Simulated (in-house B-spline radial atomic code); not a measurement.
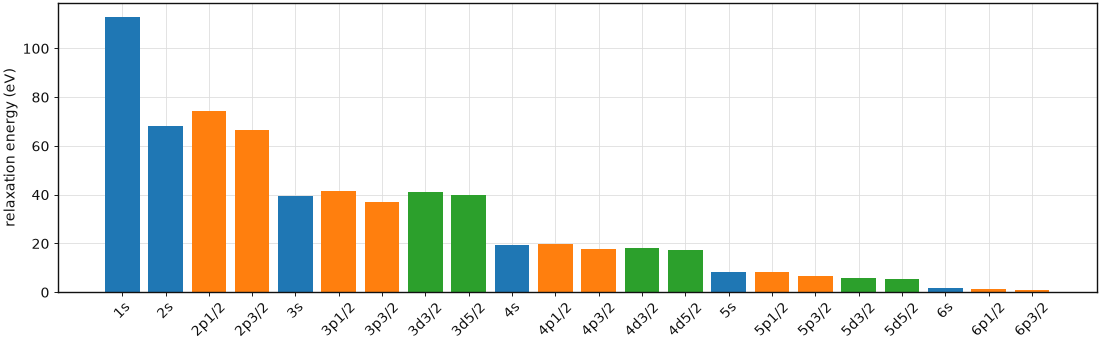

The Es³⁺ ion; electrons: [Rn] 5f10 (open shells shared over both j by 2j + 1). Theory: Dirac-Hartree-Fock, average of configuration, Fermi nucleus, basis-set limit (computed with an in-house B-spline radial code). One electron is taken from each of the shells shown in turn, and the ion is relaxed; bars are coloured by l. The plot shows the relaxation energy, Koopmans' value −ε less the difference of self-consistent energies.

Q: Read the relaxation energies.

A: Among the shells shown the largest bar is that of 1s. 1s: −ε = 139.5 keV, relaxed 139.4 keV, relaxation 112.9 eV; 2s: −ε = 27.04 keV, relaxed 26.97 keV, relaxation 68.0 eV; 2p1/2: −ε = 26.12 keV, relaxed 26.04 keV, relaxation 74.4 eV; 2p3/2: −ε = 20.56 keV, relaxed 20.49 keV, relaxation 66.7 eV; 3s: −ε = 7096 eV, relaxed 7056 eV, relaxation 39.5 eV; 3p1/2: −ε = 6675 eV, relaxed 6634 eV, relaxation 41.3 eV; 3p3/2: −ε = 5359 eV, relaxed 5322 eV, relaxation 37.0 eV; 3d3/2: −ε = 4709 eV, relaxed 4668 eV, relaxation 41.1 eV.

Time and hardware: 23 timed runs behind this needed 1.6 to 1.9 s of wall time each (median 1.6 s), on one thread (processor not recorded).
